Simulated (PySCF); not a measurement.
# C3H7FOSi: core binding energies at several levels of theory, part 2 of 4

PySCF 2.14.0. Atoms count from 0. Earlier steps stand in the parts before.

## (5) X-ray photoelectron lines: PBE0, X2C

What the job is given:

```
{"job": {"kind": "xps", "xc": "PBE0"}, "charge": 0, "multiplicity": 1}
C     -0.702771    -1.954194     0.446245
C     -0.286246    -0.738745     0.093431
C     -0.734049    -0.039386    -1.158809
F     -1.585488    -0.807351    -1.891754
O      0.590714    -0.038401     0.852166
Si     1.238597     1.501020     0.788946
H     -0.346319    -2.419548     1.366178
H     -1.403195    -2.485308    -0.196433
H     -1.240846     0.908652    -0.893441
H      0.147942     0.214492    -1.776835
H      1.984687     1.715287    -0.488194
H      2.163528     1.590968     1.947060
H      0.165549     2.535430     0.895995
```

Method: delta-SCF UKS PBE0, pcX-2 on the ionised atom, pcseg-1 elsewhere, spin-free X2C.

Log:

```text
ground state, core basis on atom 0 (C), 154 functions
  cycle   1  E = -583.21614628  |g| = 6.87e-01
  cycle   2  E = -583.10531195  |g| = 1.03e+00
  cycle   3  E = -583.30727730  |g| = 6.52e-02
  cycle   4  E = -583.30794952  |g| = 3.35e-02
  cycle   5  E = -583.30819285  |g| = 9.42e-03
  cycle   6  E = -583.30820838  |g| = 4.34e-03
  cycle   7  E = -583.30821144  |g| = 4.05e-04
  E(ground) = -583.30781721 Eh
hole in C 1s of atom 0
  cycle   1  E = -572.10345671  |g| = 1.51e+00
  cycle   2  E = -571.66679493  |g| = 1.66e+00
  cycle   3  E = -572.62050685  |g| = 3.63e-01
  cycle   4  E = -572.64683161  |g| = 2.71e-01
  cycle   5  E = -572.67451851  |g| = 3.90e-02
  cycle   6  E = -572.67510624  |g| = 1.17e-02
  cycle   7  E = -572.67518640  |g| = 3.86e-03
  cycle   8  E = -572.67520142  |g| = 2.27e-03
  cycle   9  E = -572.67520836  |g| = 9.84e-04
  cycle  10  E = -572.67520971  |g| = 5.36e-04
  cycle  11  E = -572.67521091  |g| = 1.78e-04
  E(ion) = -572.67485927 Eh   <S^2> = 0.7708   hole on atom = 1.000   binding energy = 289.338 eV
ground state, core basis on atom 1 (C), 154 functions
  cycle   1  E = -583.31166814  |g| = 6.20e-02
  cycle   2  E = -583.31147906  |g| = 3.70e-02
  cycle   3  E = -583.31157135  |g| = 3.09e-02
  cycle   4  E = -583.31180270  |g| = 4.76e-03
  cycle   5  E = -583.31180652  |g| = 5.12e-04
  cycle   6  E = -583.31180593  |g| = 1.42e-04
  E(ground) = -583.31146337 Eh
hole in C 1s of atom 1
  cycle   1  E = -572.01976752  |g| = 1.52e+00
  cycle   2  E = -571.20604445  |g| = 1.96e+00
  cycle   3  E = -572.50843112  |g| = 4.12e-01
  cycle   4  E = -572.55452775  |g| = 2.44e-01
  cycle   5  E = -572.58084350  |g| = 6.43e-02
  cycle   6  E = -572.58237516  |g| = 2.19e-02
  cycle   7  E = -572.58263581  |g| = 6.04e-03
  cycle   8  E = -572.58273128  |g| = 4.44e-03
  cycle   9  E = -572.58280669  |g| = 3.09e-03
  cycle  10  E = -572.58284935  |g| = 1.31e-03
  cycle  11  E = -572.58285411  |g| = 5.50e-04
  cycle  12  E = -572.58285424  |g| = 1.39e-04
  E(ion) = -572.58252190 Eh   <S^2> = 0.8031   hole on atom = 1.000   binding energy = 291.949 eV
ground state, core basis on atom 2 (C), 154 functions
  cycle   1  E = -583.31055462  |g| = 6.25e-02
  cycle   2  E = -583.31050945  |g| = 3.13e-02
  cycle   3  E = -583.31060906  |g| = 2.17e-02
  cycle   4  E = -583.31069288  |g| = 2.68e-03
  cycle   5  E = -583.31069383  |g| = 3.15e-04
  E(ground) = -583.31048936 Eh
hole in C 1s of atom 2
  cycle   1  E = -571.99744936  |g| = 1.51e+00
  cycle   2  E = -569.59639902  |g| = 2.44e+00
  cycle   3  E = -572.25590371  |g| = 8.42e-01
  cycle   4  E = -572.48901108  |g| = 3.65e-01
  cycle   5  E = -572.53500347  |g| = 1.15e-01
  cycle   6  E = -572.53819134  |g| = 6.75e-02
  cycle   7  E = -572.54052222  |g| = 1.11e-02
  cycle   8  E = -572.54057783  |g| = 3.83e-03
  cycle   9  E = -572.54058592  |g| = 1.47e-03
  cycle  10  E = -572.54058761  |g| = 9.30e-04
  cycle  11  E = -572.54058873  |g| = 3.56e-04
  E(ion) = -572.54038882 Eh   <S^2> = 0.7646   hole on atom = 1.000   binding energy = 293.069 eV
ground state, core basis on atom 3 (F), 154 functions
  cycle   1  E = -583.35776770  |g| = 1.11e-01
  cycle   2  E = -583.35755316  |g| = 5.27e-02
  cycle   3  E = -583.35760401  |g| = 4.90e-02
  cycle   4  E = -583.35796146  |g| = 4.60e-03
  cycle   5  E = -583.35796720  |g| = 7.11e-04
  cycle   6  E = -583.35796811  |g| = 1.87e-04
  E(ground) = -583.35748457 Eh
hole in F 1s of atom 3
  cycle   1  E = -557.03152902  |g| = 2.59e+00
  cycle   2  E = -556.17622160  |g| = 2.39e+00
  cycle   3  E = -557.58588670  |g| = 8.48e-01
  cycle   4  E = -557.88964239  |g| = 3.20e-01
  cycle   5  E = -557.91928503  |g| = 1.38e-01
  cycle   6  E = -557.92575875  |g| = 3.75e-02
  cycle   7  E = -557.92626010  |g| = 1.12e-02
  cycle   8  E = -557.92632138  |g| = 3.92e-03
  cycle   9  E = -557.92632866  |g| = 1.09e-03
  cycle  10  E = -557.92633022  |g| = 3.51e-04
  E(ion) = -557.92592784 Eh   <S^2> = 0.7554   hole on atom = 1.000   binding energy = 692.028 eV
ground state, core basis on atom 4 (O), 154 functions
  cycle   1  E = -583.33825164  |g| = 1.05e-01
  cycle   2  E = -583.33749950  |g| = 8.81e-02
  cycle   3  E = -583.33850529  |g| = 4.18e-02
  cycle   4  E = -583.33880092  |g| = 1.17e-02
  cycle   5  E = -583.33882786  |g| = 8.12e-04
  cycle   6  E = -583.33882928  |g| = 1.15e-04
  E(ground) = -583.33870860 Eh
hole in O 1s of atom 4
  cycle   1  E = -562.73517904  |g| = 2.24e+00
  cycle   2  E = -562.33860263  |g| = 2.15e+00
  cycle   3  E = -563.48388491  |g| = 4.42e-01
  cycle   4  E = -563.50881266  |g| = 3.42e-01
  cycle   5  E = -563.56584481  |g| = 4.03e-02
  cycle   6  E = -563.56640219  |g| = 1.16e-02
  cycle   7  E = -563.56646681  |g| = 2.81e-03
  cycle   8  E = -563.56646827  |g| = 1.45e-03
  cycle   9  E = -563.56646921  |g| = 2.93e-04
  E(ion) = -563.56657904 Eh   <S^2> = 0.7580   hole on atom = 1.000   binding energy = 538.027 eV
ground state, core basis on atom 5 (Si), 165 functions
  cycle   1  E = -583.37716672  |g| = 2.18e-01
  cycle   2  E = -583.37617827  |g| = 1.02e-01
  cycle   3  E = -583.37597924  |g| = 1.03e-01
  cycle   4  E = -583.37796700  |g| = 1.17e-02
  cycle   5  E = -583.37799222  |g| = 3.48e-03
  cycle   6  E = -583.37799612  |g| = 3.37e-04
  E(ground) = -583.37809478 Eh
hole in Si 1s of atom 5
  cycle   1  E = -514.48232494  |g| = 4.38e+00
  cycle   2  E = -513.68520202  |g| = 2.23e+00
  cycle   3  E = -513.74323613  |g| = 1.76e+00
  cycle   4  E = -515.46525447  |g| = 4.18e-01
  cycle   5  E = -515.49504306  |g| = 3.72e-01
  cycle   6  E = -515.54666098  |g| = 7.22e-02
  cycle   7  E = -515.54919356  |g| = 1.98e-02
  cycle   8  E = -515.54932442  |g| = 1.28e-02
  cycle   9  E = -515.54939716  |g| = 1.45e-03
  cycle  10  E = -515.54939844  |g| = 5.37e-04
  cycle  11  E = -515.54939869  |g| = 1.51e-04
  E(ion) = -515.54947701 Eh   <S^2> = 0.7518   hole on atom = 1.000   binding energy = 1845.711 eV
hole in Si 2p of atom 5
  cycle   1  E = -579.09461237  |g| = 1.22e+00
  cycle   2  E = -578.77968923  |g| = 1.13e+00
  cycle   3  E = -579.30284963  |g| = 4.26e-01
  cycle   4  E = -579.40896678  |g| = 8.00e-02
  cycle   5  E = -579.41063666  |g| = 7.29e-02
  cycle   6  E = -579.41300933  |g| = 2.59e-02
  cycle   7  E = -579.41332971  |g| = 4.87e-03
  cycle   8  E = -579.41334073  |g| = 2.93e-03
  cycle   9  E = -579.41334481  |g| = 8.37e-04
  cycle  10  E = -579.41334611  |g| = 4.45e-04
  E(ion) = -579.41344749 Eh   <S^2> = 0.7523   hole on atom = 1.002   binding energy = 107.884 eV
  2p3/2 = 107.632 eV   2p1/2 = 108.251 eV
```

It took 1.8 min on 1 thread of Arm Neoverse N1, shared host; peak memory 0.7 GiB.

The holes in one table. −ε is the ground-state orbital energy:

```csv
hole,stands for,environment,ΔSCF (eV; 2p as the shell's mean),−ε (eV),⟨S²⟩
C1s on C0,C0,β carbon of an enol-ether or enamine type C=C,289.34,277.9,0.771
C1s on C1,C1,alkene carbon bearing oxygen,291.95,280.3,0.803
C1s on C2,C2,allylic sp3 CH2 bonded to F,293.07,280.9,0.765
F1s on F3,F3,fluorine on an sp3 carbon,692.03,674.6,0.755
O1s on O4,O4,"oxygen bonded to C, Si",538.03,523.8,0.758
Si1s on Si5,Si5,"silicon bonded to O, 3 H",1845.71,1807.7,0.752
Si2p on Si5,Si5,"silicon bonded to O, 3 H",107.84,100.5,0.752
```

With the spin-orbit splitting: Si5 2p3/2 107.63, 2p1/2 108.25 eV. The table gives each 2p level as the mean over the whole 2p shell (two parts 2p3/2, one part 2p1/2), which differs a little from the single hole in the log.

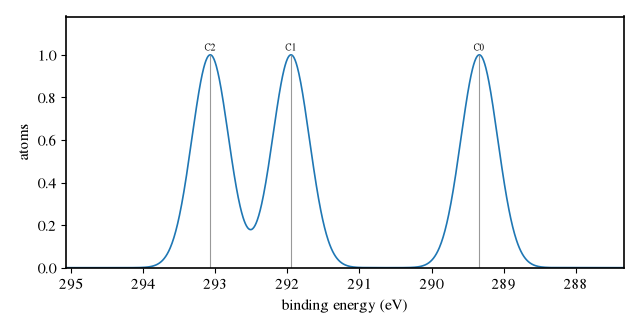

The C1s photoelectron lines, weighted by the number of atoms. Lines are broadened to a width of 0.60 eV (Gaussian).

## (6) Core holes by ΔSCF: PBE, X2C

The job, as its differences from that of step 5:

```diff
@@ -1,2 +1,2 @@
-{"job": {"kind": "xps", "xc": "PBE0"}, "charge": 0, "multiplicity": 1}
+{"job": {"kind": "xps", "xc": "PBE"}, "charge": 0, "multiplicity": 1}
 C     -0.702771    -1.954194     0.446245
```

Level: delta-SCF UKS PBE, pcX-2 on the ionised atom, pcseg-1 elsewhere, spin-free X2C.

Log:

```text
ground state, core basis on atom 0 (C), 154 functions
  cycle   1  E = -583.15081473  |g| = 7.76e-01
  cycle   2  E = -582.74765194  |g| = 1.59e+00
  cycle   3  E = -583.26680195  |g| = 1.56e-01
  cycle   4  E = -583.27050425  |g| = 9.26e-02
  cycle   5  E = -583.27196733  |g| = 3.97e-02
  cycle   6  E = -583.27236030  |g| = 1.25e-02
  cycle   7  E = -583.27240035  |g| = 2.14e-03
  cycle   8  E = -583.27240040  |g| = 6.92e-04
  cycle   9  E = -583.27239916  |g| = 1.99e-04
  E(ground) = -583.27192273 Eh
hole in C 1s of atom 0
  cycle   1  E = -572.08191709  |g| = 1.53e+00
  cycle   2  E = -570.94303523  |g| = 2.10e+00
  cycle   3  E = -572.53649834  |g| = 5.25e-01
  cycle   4  E = -572.53404528  |g| = 5.57e-01
  cycle   5  E = -572.65135887  |g| = 8.22e-02
  cycle   6  E = -572.65399159  |g| = 3.45e-02
  cycle   7  E = -572.65447078  |g| = 1.02e-02
  cycle   8  E = -572.65451274  |g| = 4.11e-03
  cycle   9  E = -572.65452058  |g| = 8.42e-04
  cycle  10  E = -572.65452024  |g| = 4.19e-04
  E(ion) = -572.65410541 Eh   <S^2> = 0.7649   hole on atom = 1.000   binding energy = 288.926 eV
ground state, core basis on atom 1 (C), 154 functions
  cycle   1  E = -583.27489171  |g| = 7.70e-02
  cycle   2  E = -583.27405775  |g| = 6.41e-02
  cycle   3  E = -583.27400856  |g| = 6.41e-02
  cycle   4  E = -583.27502969  |g| = 1.70e-02
  cycle   5  E = -583.27509126  |g| = 2.08e-03
  cycle   6  E = -583.27509279  |g| = 4.55e-04
  E(ground) = -583.27469119 Eh
hole in C 1s of atom 1
  cycle   1  E = -572.00108962  |g| = 1.53e+00
  cycle   2  E = -569.50651471  |g| = 2.80e+00
  cycle   3  E = -572.38618357  |g| = 6.34e-01
  cycle   4  E = -572.36727193  |g| = 6.77e-01
  cycle   5  E = -572.55863100  |g| = 1.06e-01
  cycle   6  E = -572.56302456  |g| = 5.33e-02
  cycle   7  E = -572.56421307  |g| = 1.93e-02
  cycle   8  E = -572.56436489  |g| = 2.76e-03
  cycle   9  E = -572.56437292  |g| = 1.15e-03
  cycle  10  E = -572.56437573  |g| = 8.50e-04
  cycle  11  E = -572.56437676  |g| = 4.30e-04
  E(ion) = -572.56398627 Eh   <S^2> = 0.7760   hole on atom = 1.000   binding energy = 291.453 eV
ground state, core basis on atom 2 (C), 154 functions
  cycle   1  E = -583.27431849  |g| = 7.80e-02
  cycle   2  E = -583.27393171  |g| = 5.75e-02
  cycle   3  E = -583.27420210  |g| = 4.31e-02
  cycle   4  E = -583.27450194  |g| = 7.21e-03
  cycle   5  E = -583.27451124  |g| = 1.88e-03
  cycle   6  E = -583.27451237  |g| = 5.02e-04
  cycle   7  E = -583.27451243  |g| = 3.90e-05
  E(ground) = -583.27426598 Eh
hole in C 1s of atom 2
  cycle   1  E = -571.97832147  |g| = 1.52e+00
  cycle   2  E = -568.52631259  |g| = 2.93e+00
  cycle   3  E = -572.12970819  |g| = 9.92e-01
  cycle   4  E = -572.41463485  |g| = 5.49e-01
  cycle   5  E = -572.50842772  |g| = 1.78e-01
  cycle   6  E = -572.50930254  |g| = 1.62e-01
  cycle   7  E = -572.52356341  |g| = 1.77e-02
  cycle   8  E = -572.52368731  |g| = 7.78e-03
  cycle   9  E = -572.52370664  |g| = 2.78e-03
  cycle  10  E = -572.52371063  |g| = 7.58e-04
  cycle  11  E = -572.52371243  |g| = 2.62e-04
  E(ion) = -572.52347235 Eh   <S^2> = 0.7616   hole on atom = 1.000   binding energy = 292.544 eV
ground state, core basis on atom 3 (F), 154 functions
  cycle   1  E = -583.32151219  |g| = 1.39e-01
  cycle   2  E = -583.32060294  |g| = 8.88e-02
  cycle   3  E = -583.32032136  |g| = 9.56e-02
  cycle   4  E = -583.32170644  |g| = 1.94e-02
  cycle   5  E = -583.32180355  |g| = 1.14e-03
  cycle   6  E = -583.32180337  |g| = 6.37e-04
  cycle   7  E = -583.32180459  |g| = 1.29e-04
  E(ground) = -583.32118911 Eh
hole in F 1s of atom 3
  cycle   1  E = -557.00202423  |g| = 2.61e+00
  cycle   2  E = -555.34558217  |g| = 2.78e+00
  cycle   3  E = -557.18571341  |g| = 1.19e+00
  cycle   4  E = -557.80860387  |g| = 5.00e-01
  cycle   5  E = -557.87204957  |g| = 2.59e-01
  cycle   6  E = -557.89747909  |g| = 7.77e-02
  cycle   7  E = -557.89962476  |g| = 3.00e-02
  cycle   8  E = -557.90003478  |g| = 7.98e-03
  cycle   9  E = -557.90006469  |g| = 2.62e-03
  cycle  10  E = -557.90006927  |g| = 3.57e-04
  E(ion) = -557.89956811 Eh   <S^2> = 0.7543   hole on atom = 1.000   binding energy = 691.758 eV
ground state, core basis on atom 4 (O), 154 functions
  cycle   1  E = -583.30130885  |g| = 1.21e-01
  cycle   2  E = -583.29926895  |g| = 1.16e-01
  cycle   3  E = -583.29997693  |g| = 9.38e-02
  cycle   4  E = -583.30162415  |g| = 2.67e-02
  cycle   5  E = -583.30179545  |g| = 2.37e-03
  cycle   6  E = -583.30179492  |g| = 9.30e-04
  cycle   7  E = -583.30179478  |g| = 2.13e-04
  E(ground) = -583.30164471 Eh
hole in O 1s of atom 4
  cycle   1  E = -562.70639952  |g| = 2.26e+00
  cycle   2  E = -561.44805125  |g| = 2.68e+00
  cycle   3  E = -563.22895791  |g| = 7.91e-01
  cycle   4  E = -563.27753994  |g| = 7.12e-01
  cycle   5  E = -563.53539139  |g| = 1.04e-01
  cycle   6  E = -563.53901827  |g| = 3.76e-02
  cycle   7  E = -563.53969182  |g| = 8.18e-03
  cycle   8  E = -563.53971856  |g| = 3.09e-03
  cycle   9  E = -563.53972183  |g| = 6.43e-04
  cycle  10  E = -563.53972091  |g| = 2.51e-04
  E(ion) = -563.53988343 Eh   <S^2> = 0.7565   hole on atom = 1.000   binding energy = 537.745 eV
ground state, core basis on atom 5 (Si), 165 functions
  cycle   1  E = -583.34151172  |g| = 2.76e-01
  cycle   2  E = -583.33862054  |g| = 1.48e-01
  cycle   3  E = -583.33385508  |g| = 2.08e-01
  cycle   4  E = -583.34218379  |g| = 3.53e-02
  cycle   5  E = -583.34246248  |g| = 1.30e-02
  cycle   6  E = -583.34250555  |g| = 1.49e-03
  cycle   7  E = -583.34250457  |g| = 4.63e-04
  E(ground) = -583.34266984 Eh
hole in Si 1s of atom 5
  cycle   1  E = -514.48123801  |g| = 4.41e+00
  cycle   2  E = -512.80775643  |g| = 2.79e+00
  cycle   3  E = -511.25336722  |g| = 2.27e+00
  cycle   4  E = -515.41019936  |g| = 5.05e-01
  cycle   5  E = -515.49930208  |g| = 3.41e-01
  cycle   6  E = -515.54787688  |g| = 1.55e-01
  cycle   7  E = -515.55779887  |g| = 4.03e-02
  cycle   8  E = -515.55841307  |g| = 2.17e-02
  cycle   9  E = -515.55860585  |g| = 5.48e-03
  cycle  10  E = -515.55861786  |g| = 1.94e-03
  cycle  11  E = -515.55862073  |g| = 5.55e-04
  cycle  12  E = -515.55862062  |g| = 1.61e-04
  E(ion) = -515.55875472 Eh   <S^2> = 0.7514   hole on atom = 1.000   binding energy = 1844.494 eV
hole in Si 2p of atom 5
  cycle   1  E = -579.06890962  |g| = 1.23e+00
  cycle   2  E = -577.51675251  |g| = 1.73e+00
  cycle   3  E = -578.99920163  |g| = 8.24e-01
  cycle   4  E = -579.35551334  |g| = 2.53e-01
  cycle   5  E = -579.34695027  |g| = 3.17e-01
  cycle   6  E = -579.38964861  |g| = 5.71e-02
  cycle   7  E = -579.39123880  |g| = 2.33e-02
  cycle   8  E = -579.39144047  |g| = 9.84e-03
  cycle   9  E = -579.39148221  |g| = 2.46e-03
  cycle  10  E = -579.39148595  |g| = 5.11e-04
  cycle  11  E = -579.39148609  |g| = 2.52e-04
  E(ion) = -579.39165015 Eh   <S^2> = 0.7516   hole on atom = 1.002   binding energy = 107.513 eV
  2p3/2 = 107.248 eV   2p1/2 = 107.875 eV
```

Wall time 58 s (1 thread of Arm Neoverse N1, shared host); peak memory 0.56 GiB.

The holes in one table. −ε is the ground-state orbital energy:

```csv
hole,stands for,environment,ΔSCF (eV; 2p as the shell's mean),−ε (eV),⟨S²⟩
C1s on C0,C0,β carbon of an enol-ether or enamine type C=C,288.93,268.6,0.765
C1s on C1,C1,alkene carbon bearing oxygen,291.45,270.9,0.776
C1s on C2,C2,allylic sp3 CH2 bonded to F,292.54,271.5,0.762
F1s on F3,F3,fluorine on an sp3 carbon,691.76,660.6,0.754
O1s on O4,O4,"oxygen bonded to C, Si",537.74,511.4,0.756
Si1s on Si5,Si5,"silicon bonded to O, 3 H",1844.49,1784.5,0.751
Si2p on Si5,Si5,"silicon bonded to O, 3 H",107.46,95.0,0.752
```

With the spin-orbit splitting: Si5 2p3/2 107.25, 2p1/2 107.88 eV. The table gives each 2p level as the mean over the whole 2p shell (two parts 2p3/2, one part 2p1/2), which differs a little from the single hole in the log.

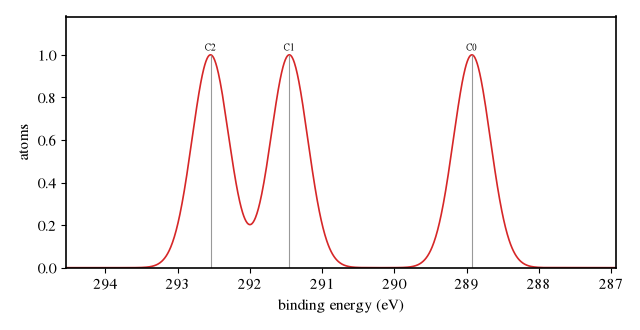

The C1s photoelectron lines, weighted by the number of atoms. Lines are broadened to a width of 0.60 eV (Gaussian).

(Part 2 of 4 ends here.)
